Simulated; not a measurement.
## Run report: CH$_{7}$NOSn, nudged elastic band (part 1 of 2)

- system: CH$_{7}$NOSn
- method: RKS PBE0/def2-SVP

The run did not end well. It belongs to a series of runs on one base structure; here: band between the two ends.

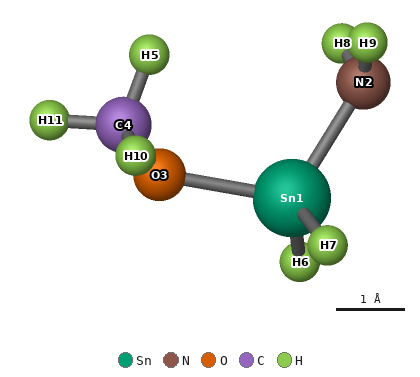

*The starting structure (ball-and-stick view, seen at a tilt; atoms are numbered from 1 in the order of the input). Sticks mark near contacts.*

**What the run reported**

- outcome: not converged
- highest image above the start (band not converged): 0.590 eV
- highest image above the end: 1.451 eV
- hardware: 2 threads of Intel Xeon (Granite Rapids), 16 GiB of memory available, shared host
- wall time: 13 min (CPU time 24 min)
- peak memory: 0.27 GiB

The run did not converge: “NEB band did not converge after 60 iterations: max|band force component| = 1.64e0 eV/Å (threshold 3.0e-2); raise `neb.max_iterations` in a new run, which can start from the last band evaluated (`neb.initial_path`, with `crystal.atoms` and `neb.final_atoms` set to its first and last images), add images, or start from endpoints closer to local minima …” Its last values aren't those of a finished run.

**Input file**
```yaml
crystal:
  periodic: [false, false, false]
  atoms:
    - { symbol: Sn, position_ang: [-1.095842, 0.607281, -0.365686] }
    - { symbol: "N", position_ang: [-1.289958, 0.518097, 1.656613] }
    - { symbol: O, position_ang: [0.164535, -0.780842, -1.059341] }
    - { symbol: C, position_ang: [1.514218, -0.768835, -0.716393] }
    - { symbol: H, position_ang: [1.691602, -0.874728, 0.375301] }
    - { symbol: H, position_ang: [-2.572239, 0.164105, -1.088142] }
    - { symbol: H, position_ang: [-0.463516, 2.155491, -0.744028] }
    - { symbol: H, position_ang: [-1.533113, -0.403342, 2.015487] }
    - { symbol: H, position_ang: [-0.481051, 0.852924, 2.175782] }
    - { symbol: H, position_ang: [2.044301, 0.151001, -1.044881] }
    - { symbol: H, position_ang: [2.02106, -1.621151, -1.204712] }
basis:
  gaussian: { orbitals: def2-SVP }
hamiltonian:
  xc: pbe0
neb:
  order_check: false
  images: 7
  f_tol: 0.03
  max_iterations: 60
  final_atoms:
    - { symbol: Sn, position_ang: [-1.43142381, 1.04465586, -0.65205905] }
    - { symbol: "N", position_ang: [-0.8949096, 0.39987794, 1.62355508] }
    - { symbol: O, position_ang: [0.60062415, 0.80112771, -0.76275587] }
    - { symbol: C, position_ang: [1.25293989, -0.35811724, -1.1591484] }
    - { symbol: H, position_ang: [0.11146415, 0.48567575, 1.44886542] }
    - { symbol: H, position_ang: [-1.7756716, -0.70048583, -0.95062877] }
    - { symbol: H, position_ang: [1.59882085, -0.9693882, -0.29502719] }
    - { symbol: H, position_ang: [-1.09829821, -0.56447362, 1.88373214] }
    - { symbol: H, position_ang: [-1.15375136, 1.011105, 2.39617902] }
    - { symbol: H, position_ang: [2.1589925, -0.11701833, -1.74967428] }
    - { symbol: H, position_ang: [0.63121002, -1.03295805, -1.78303811] }
  initial_path:
    images:
      - { positions_ang: [[-1.095842, 0.607281, -0.365686], [-1.289958, 0.518097, 1.656613], [0.164535, -0.780842, -1.059341], [1.514218, -0.768835, -0.716393], [1.691602, -0.874728, 0.375301], [-2.572239, 0.164105, -1.088142], [-0.463516, 2.155491, -0.744028], [-1.533113, -0.403342, 2.015487], [-0.481051, 0.852924, 2.175782], [2.044301, 0.151001, -1.044881], [2.02106, -1.621151, -1.204712]] }
      - { positions_ang: [[-1.10093811, 0.52760794, -0.56550938], [-1.11834761, 0.37284169, 1.54480652], [0.25021671, -0.83424013, -1.19612254], [1.43720063, -0.712692, -0.6992398], [1.40423159, -0.721247, 0.41899219], [-2.6392202, 0.34693832, -0.85025137], [-0.35510455, 2.06432544, -0.78047505], [-1.35087001, -0.51550651, 1.96296779], [-0.47300099, 0.82812439, 2.07714994], [1.99825476, 0.19098007, -0.9921335], [1.94757479, -1.54713122, -0.9201848]] }
      - { positions_ang: [[-1.10603422, 0.44793489, -0.76533275], [-0.94673723, 0.22758638, 1.43300005], [0.33589842, -0.88763827, -1.33290408], [1.36018325, -0.65654899, -0.68208661], [1.11686118, -0.567766, 0.46268337], [-2.7062014, 0.52977163, -0.61236075], [-0.24669311, 1.97315988, -0.81692211], [-1.16862702, -0.62767102, 1.91044858], [-0.46495099, 0.80332479, 1.97851788], [1.95220853, 0.23095915, -0.93938599], [1.87408958, -1.47311144, -0.6356576]] }
      - { positions_ang: [[-1.11113033, 0.36826183, -0.96515613], [-0.77512684, 0.08233107, 1.32119357], [0.42158013, -0.9410364, -1.46968562], [1.28316588, -0.60040599, -0.66493341], [0.82949076, -0.41428499, 0.50637456], [-2.7731826, 0.71260495, -0.37447012], [-0.13828166, 1.88199433, -0.85336916], [-0.98638402, -0.73983553, 1.85792937], [-0.45690098, 0.77852518, 1.87988581], [1.90616229, 0.27093822, -0.88663849], [1.80060437, -1.39909167, -0.3511304]] }
      - { positions_ang: [[-1.11622645, 0.28858877, -1.1649795], [-0.60351646, -0.06292423, 1.2093871], [0.50726184, -0.99443454, -1.60646715], [1.20614851, -0.54426298, -0.64778021], [0.54212035, -0.26080399, 0.55006574], [-2.8401638, 0.89543827, -0.13657949], [-0.02987021, 1.79082877, -0.88981621], [-0.80414103, -0.85200004, 1.80541017], [-0.44885097, 0.75372557, 1.78125375], [1.86011606, 0.31091729, -0.83389099], [1.72711916, -1.32507189, -0.06660319]] }
      - { positions_ang: [[-1.19502579, 0.47760554, -1.03674939], [-0.67636474, 0.05277631, 1.31292909], [0.53060242, -0.54554397, -1.39553933], [1.21784635, -0.49772655, -0.77562226], [0.4344563, -0.07418406, 0.77476566], [-2.57404075, 0.49645724, -0.34009181], [0.37730255, 1.10077453, -0.74111895], [-0.87768033, -0.78011844, 1.82499066], [-0.62507607, 0.81807043, 1.93498507], [1.93483517, 0.20393339, -1.06283681], [1.45314187, -1.25204343, -0.49571192]] }
      - { positions_ang: [[-1.27382513, 0.66662231, -0.90851928], [-0.74921303, 0.16847685, 1.41647109], [0.553943, -0.09665341, -1.18461151], [1.2295442, -0.45119011, -0.9034643], [0.32679225, 0.11243588, 0.99946558], [-2.3079177, 0.09747622, -0.54360413], [0.78447532, 0.41072028, -0.5924217], [-0.95121962, -0.70823683, 1.84457115], [-0.80130116, 0.88241529, 2.08871639], [2.00955428, 0.09694948, -1.29178263], [1.17916459, -1.17901497, -0.92482065]] }
      - { positions_ang: [[-1.35262447, 0.85563909, -0.78028916], [-0.82206131, 0.2841774, 1.52001308], [0.57728358, 0.35223715, -0.97368369], [1.24124204, -0.40465367, -1.03130635], [0.2191282, 0.29905581, 1.2241655], [-2.04179465, -0.30150481, -0.74711645], [1.19164809, -0.27933396, -0.44372444], [-1.02475891, -0.63635522, 1.86415165], [-0.97752626, 0.94676015, 2.2424477], [2.08427339, -0.01003442, -1.52072845], [0.90518731, -1.10598651, -1.35392938]] }
      - { positions_ang: [[-1.43142381, 1.04465586, -0.65205905], [-0.8949096, 0.39987794, 1.62355508], [0.60062415, 0.80112771, -0.76275587], [1.25293989, -0.35811724, -1.1591484], [0.11146415, 0.48567575, 1.44886542], [-1.7756716, -0.70048583, -0.95062877], [1.59882085, -0.9693882, -0.29502719], [-1.09829821, -0.56447362, 1.88373214], [-1.15375136, 1.011105, 2.39617902], [2.1589925, -0.11701833, -1.74967428], [0.63121002, -1.03295805, -1.78303811]] }
```

Launched with:
```bash
dft run input.yaml --threads 2 --pin off --max-ram 3072MiB --backend cpu --events-out ev --progress --plain --runs-dir out
```

**Log**
```
Engine: dft, x86_64-unknown-linux-gnu
Functional definition: PBE0
  parameter a = 0.25
  parameter kappa = 0.804
  parameter beta = 0.06672455060314922
  exchange = (1 - a)*pbe_x(kappa = kappa, mu = beta*pi^2/3) + a*exact_x
  correlation = pbe_c(beta = beta)
1214 factors; integrals over basis functions are off by at most 3.6e-4 eV
mean field evaluation 1: about -10500.8426 eV, gradient 6.7e1 eV
mean field evaluation 2: about -10482.8265 eV, gradient 1.1e2 eV
mean field evaluation 4: about -10510.1114 eV, gradient 6.9e0 eV
mean field evaluation 8: about -10510.2421 eV, gradient 5.8e-1 eV
mean field evaluation 16: about -10510.2429 eV, gradient 2.6e-5 eV
mean field -10510.24287413 eV, -386.2443015256 hartree, gradient 2.6e-5 eV, S^2 0.000000; 0 other end points of the search recorded, 0 dependent functions left out
the calculation of the forces begins
reference -10510.24290555 eV, -386.2443026803 hartree; 25, 25 occupied and 78, 78 virtual orbitals, 1214 factors
1215 factors; integrals over basis functions are off by at most 1.2e-3 eV
mean field evaluation 32: about -10511.1045 eV, gradient 2.4e-5 eV
mean field -10511.10451410 eV, -386.2759662106 hartree, gradient 2.4e-5 eV, S^2 0.000000; 0 other end points of the search recorded, 0 dependent functions left out
[... from here on the field's lines of each further geometry are left out, up to the last ...]
NEB iter   1: max|band force component| = 1.460e2 eV/Å  barrier→ = 46.3963 eV  barrier← = 47.2579 eV  Δτ_max = 0.2000 Å  (259 SCF iters)
NEB iter   2: max|band force component| = 2.796e1 eV/Å  barrier→ = 12.7770 eV  barrier← = 13.6386 eV  Δτ_max = 0.2000 Å  (249 SCF iters)
NEB iter   3: max|band force component| = 1.821e1 eV/Å  barrier→ = 7.7637 eV  barrier← = 8.6253 eV  Δτ_max = 0.2000 Å  (242 SCF iters)
NEB iter   4: max|band force component| = 7.580e0 eV/Å  barrier→ = 4.5749 eV  barrier← = 5.4365 eV  Δτ_max = 0.2000 Å  (228 SCF iters)
NEB iter   5: max|band force component| = 3.848e0 eV/Å  barrier→ = 3.4472 eV  barrier← = 4.3088 eV  Δτ_max = 0.2000 Å  (229 SCF iters)
NEB iter   6: max|band force component| = 3.316e0 eV/Å  barrier→ = 3.3798 eV  barrier← = 4.2415 eV  Δτ_max = 0.2000 Å  (236 SCF iters)
NEB iter   7: max|band force component| = 3.181e0 eV/Å  barrier→ = 3.9050 eV  barrier← = 4.7666 eV  Δτ_max = 0.1020 Å  (228 SCF iters)
NEB iter   8: max|band force component| = 2.890e0 eV/Å  barrier→ = 3.4977 eV  barrier← = 4.3594 eV  Δτ_max = 0.1012 Å  (217 SCF iters)
NEB iter   9: max|band force component| = 1.569e0 eV/Å  barrier→ = 3.0230 eV  barrier← = 3.8847 eV  Δτ_max = 0.2000 Å  (216 SCF iters)
NEB iter  10: max|band force component| = 7.405e0 eV/Å  barrier→ = 2.7756 eV  barrier← = 3.6372 eV  Δτ_max = 0.1009 Å  (220 SCF iters)
NEB iter  11: max|band force component| = 2.281e0 eV/Å  barrier→ = 2.1556 eV  barrier← = 3.0173 eV  Δτ_max = 0.2000 Å  (213 SCF iters)
NEB iter  12: max|band force component| = 1.761e0 eV/Å  barrier→ = 1.8243 eV  barrier← = 2.6860 eV  Δτ_max = 0.1002 Å  (219 SCF iters)
NEB iter  13: max|band force component| = 1.977e0 eV/Å  barrier→ = 1.6417 eV  barrier← = 2.5034 eV  Δτ_max = 0.0505 Å  (212 SCF iters)
NEB iter  14: max|band force component| = 1.716e0 eV/Å  barrier→ = 1.4174 eV  barrier← = 2.2790 eV  Δτ_max = 0.1007 Å  (213 SCF iters)
NEB iter  15: max|band force component| = 1.453e0 eV/Å  barrier→ = 1.5329 eV  barrier← = 2.3945 eV  Δτ_max = 0.1011 Å  (209 SCF iters)
NEB iter  16: max|band force component| = 1.425e0 eV/Å  barrier→ = 1.6833 eV  barrier← = 2.5450 eV  Δτ_max = 0.1002 Å  (208 SCF iters)
NEB iter  17: max|band force component| = 1.296e0 eV/Å  barrier→ = 1.8248 eV  barrier← = 2.6865 eV  Δτ_max = 0.1972 Å  (209 SCF iters)
NEB iter  18: max|band force component| = 1.577e0 eV/Å  barrier→ = 1.8273 eV  barrier← = 2.6890 eV  Δτ_max = 0.1995 Å  (207 SCF iters)
NEB iter  19: max|band force component| = 1.001e0 eV/Å  barrier→ = 1.9569 eV  barrier← = 2.8186 eV  Δτ_max = 0.1971 Å  (207 SCF iters)
NEB iter  20: max|band force component| = 8.443e-1 eV/Å  barrier→ = 2.4518 eV  barrier← = 3.3135 eV  Δτ_max = 0.2000 Å  (207 SCF iters)
NEB iter  21: max|band force component| = 6.031e-1 eV/Å  barrier→ = 3.4331 eV  barrier← = 4.2947 eV  Δτ_max = 0.2000 Å  (206 SCF iters)
NEB iter  22: max|band force component| = 8.981e-1 eV/Å  barrier→ = 4.3085 eV  barrier← = 5.1702 eV  Δτ_max = 0.1002 Å  (210 SCF iters)
NEB iter  23: max|band force component| = 7.647e-1 eV/Å  barrier→ = 4.3334 eV  barrier← = 5.1950 eV  Δτ_max = 0.1009 Å  (212 SCF iters)
NEB iter  24: max|band force component| = 5.957e-1 eV/Å  barrier→ = 4.4301 eV  barrier← = 5.2918 eV  Δτ_max = 0.1007 Å  (213 SCF iters)
NEB iter  25: max|band force component| = 8.703e-1 eV/Å  barrier→ = 4.3621 eV  barrier← = 5.2237 eV  Δτ_max = 0.0504 Å  (212 SCF iters)
NEB iter  26: max|band force component| = 1.122e0 eV/Å  barrier→ = 4.2779 eV  barrier← = 5.1395 eV  Δτ_max = 0.1030 Å  (218 SCF iters)
NEB iter  27: max|band force component| = 1.510e0 eV/Å  barrier→ = 3.9275 eV  barrier← = 4.7891 eV  Δτ_max = 0.0504 Å  (209 SCF iters)
NEB iter  28: max|band force component| = 2.001e0 eV/Å  barrier→ = 3.7982 eV  barrier← = 4.6598 eV  Δτ_max = 0.0502 Å  (213 SCF iters)
NEB iter  29: max|band force component| = 2.706e0 eV/Å  barrier→ = 3.6273 eV  barrier← = 4.4890 eV  Δτ_max = 0.1011 Å  (215 SCF iters)
NEB iter  30: max|band force component| = 3.474e0 eV/Å  barrier→ = 3.2527 eV  barrier← = 4.1144 eV  Δτ_max = 0.2000 Å  (211 SCF iters)
NEB iter  31: max|band force component| = 3.904e0 eV/Å  barrier→ = 1.6413 eV  barrier← = 2.5030 eV  Δτ_max = 0.1001 Å  (211 SCF iters)
NEB iter  32: max|band force component| = 3.278e0 eV/Å  barrier→ = 1.1586 eV  barrier← = 2.0202 eV  Δτ_max = 0.2000 Å  (214 SCF iters)
NEB iter  33: max|band force component| = 2.825e0 eV/Å  barrier→ = 1.0908 eV  barrier← = 1.9525 eV  Δτ_max = 0.2000 Å  (204 SCF iters)
NEB iter  34: max|band force component| = 3.405e0 eV/Å  barrier→ = 1.5962 eV  barrier← = 2.4578 eV  Δτ_max = 0.2000 Å  (206 SCF iters)
NEB iter  35: max|band force component| = 3.601e0 eV/Å  barrier→ = 1.8369 eV  barrier← = 2.6986 eV  Δτ_max = 0.2000 Å  (209 SCF iters)
NEB iter  36: max|band force component| = 3.243e0 eV/Å  barrier→ = 1.5698 eV  barrier← = 2.4314 eV  Δτ_max = 0.1719 Å  (209 SCF iters)
NEB iter  37: max|band force component| = 2.572e0 eV/Å  barrier→ = 1.1474 eV  barrier← = 2.0091 eV  Δτ_max = 0.0962 Å  (210 SCF iters)
NEB iter  38: max|band force component| = 2.325e0 eV/Å  barrier→ = 1.0947 eV  barrier← = 1.9563 eV  Δτ_max = 0.1949 Å  (214 SCF iters)
NEB iter  39: max|band force component| = 1.893e0 eV/Å  barrier→ = 0.9323 eV  barrier← = 1.7939 eV  Δτ_max = 0.1898 Å  (209 SCF iters)
NEB iter  40: max|band force component| = 1.926e0 eV/Å  barrier→ = 0.9429 eV  barrier← = 1.8045 eV  Δτ_max = 0.0449 Å  (213 SCF iters)
NEB iter  41: max|band force component| = 1.853e0 eV/Å  barrier→ = 0.9008 eV  barrier← = 1.7624 eV  Δτ_max = 0.1478 Å  (215 SCF iters)
NEB iter  42: max|band force component| = 1.910e0 eV/Å  barrier→ = 0.8597 eV  barrier← = 1.7213 eV  Δτ_max = 0.0654 Å  (205 SCF iters)
NEB iter  43: max|band force component| = 1.743e0 eV/Å  barrier→ = 0.8302 eV  barrier← = 1.6919 eV  Δτ_max = 0.0565 Å  (214 SCF iters)
NEB iter  44: max|band force component| = 1.728e0 eV/Å  barrier→ = 0.8096 eV  barrier← = 1.6713 eV  Δτ_max = 0.0617 Å  (209 SCF iters)
NEB iter  45: max|band force component| = 1.786e0 eV/Å  barrier→ = 0.7927 eV  barrier← = 1.6543 eV  Δτ_max = 0.0317 Å  (194 SCF iters)
NEB iter  46: max|band force component| = 1.860e0 eV/Å  barrier→ = 0.7642 eV  barrier← = 1.6258 eV  Δτ_max = 0.0186 Å  (182 SCF iters)
NEB iter  47: max|band force component| = 1.896e0 eV/Å  barrier→ = 0.7949 eV  barrier← = 1.6566 eV  Δτ_max = 0.0440 Å  (178 SCF iters)
NEB iter  48: max|band force component| = 1.949e0 eV/Å  barrier→ = 0.8611 eV  barrier← = 1.7227 eV  Δτ_max = 0.0280 Å  (184 SCF iters)
NEB iter  49: max|band force component| = 1.956e0 eV/Å  barrier→ = 0.8338 eV  barrier← = 1.6954 eV  Δτ_max = 0.0130 Å  (180 SCF iters)
NEB iter  50: max|band force component| = 1.993e0 eV/Å  barrier→ = 0.8355 eV  barrier← = 1.6971 eV  Δτ_max = 0.0310 Å  (160 SCF iters)
NEB iter  51: max|band force component| = 2.067e0 eV/Å  barrier→ = 0.8540 eV  barrier← = 1.7156 eV  Δτ_max = 0.0410 Å  (182 SCF iters)
NEB iter  52: max|band force component| = 2.124e0 eV/Å  barrier→ = 0.8767 eV  barrier← = 1.7383 eV  Δτ_max = 0.0315 Å  (187 SCF iters)
NEB iter  53: max|band force component| = 2.147e0 eV/Å  barrier→ = 0.8953 eV  barrier← = 1.7570 eV  Δτ_max = 0.0393 Å  (183 SCF iters)
NEB iter  54: max|band force component| = 2.154e0 eV/Å  barrier→ = 0.9015 eV  barrier← = 1.7631 eV  Δτ_max = 0.0490 Å  (184 SCF iters)
NEB iter  55: max|band force component| = 2.142e0 eV/Å  barrier→ = 0.8943 eV  barrier← = 1.7559 eV  Δτ_max = 0.1333 Å  (184 SCF iters)
NEB iter  56: max|band force component| = 2.086e0 eV/Å  barrier→ = 0.8457 eV  barrier← = 1.7074 eV  Δτ_max = 0.1262 Å  (206 SCF iters)
NEB iter  57: max|band force component| = 1.987e0 eV/Å  barrier→ = 0.7999 eV  barrier← = 1.6616 eV  Δτ_max = 0.0972 Å  (207 SCF iters)
NEB iter  58: max|band force component| = 1.903e0 eV/Å  barrier→ = 0.7423 eV  barrier← = 1.6039 eV  Δτ_max = 0.1330 Å  (201 SCF iters)
NEB iter  59: max|band force component| = 1.750e0 eV/Å  barrier→ = 0.6616 eV  barrier← = 1.5232 eV  Δτ_max = 0.0737 Å  (208 SCF iters)
the calculation of the forces begins
reference -10509.65327199 eV, -386.2226340467 hartree; 25, 25 occupied and 78, 78 virtual orbitals, 1216 factors
these checks for a lower state are left out or cut short: starts, cluster_reference, orbital_swaps, neighbouring_geometries, increment
1215 factors; integrals over basis functions are off by at most 1.1e-3 eV
mean field -10510.38080781 eV, -386.2493704950 hartree, gradient 1.2e-5 eV, S^2 0.000000; 0 other end points of the search recorded, 0 dependent functions left out
the calculation of the forces begins
reference -10510.38083357 eV, -386.2493714418 hartree; 25, 25 occupied and 78, 78 virtual orbitals, 1215 factors
NEB iter  60: max|band force component| = 1.641e0 eV/Å  barrier→ = 0.5896 eV  barrier← = 1.4513 eV  Δτ_max = 0.0770 Å  (185 SCF iters)
```
